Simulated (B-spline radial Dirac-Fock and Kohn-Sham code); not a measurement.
Atomic Cf, M2 (3p1/2) edge at 6345.0 eV. Method: the first Born approximation on oscillator strengths in a Dirac–Hartree–Slater potential with a Latter tail, continuum alone (no white lines or fine structure) (computed with a B-spline radial code).

Before looking at the plot, say what to expect. Its caption: Energy-differential cross section of an inner-shell edge in electron energy loss, for the beam voltage and collection angle in the key.

The spectrum shows a delayed maximum about 40 eV above the edge: 0.029 b/eV just above threshold, 0.030 b/eV at most and 0.027 b/eV 300 eV higher, for 300 kV, 50 mrad. Integrated over the first 100 eV that is 2.92 b.

The result:

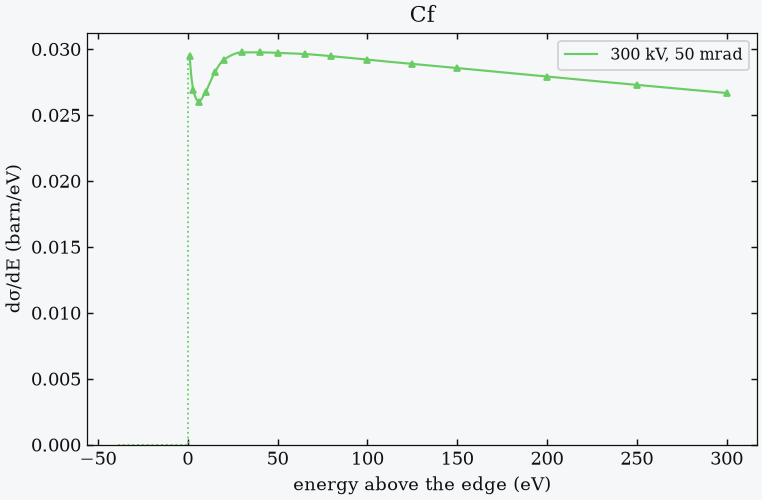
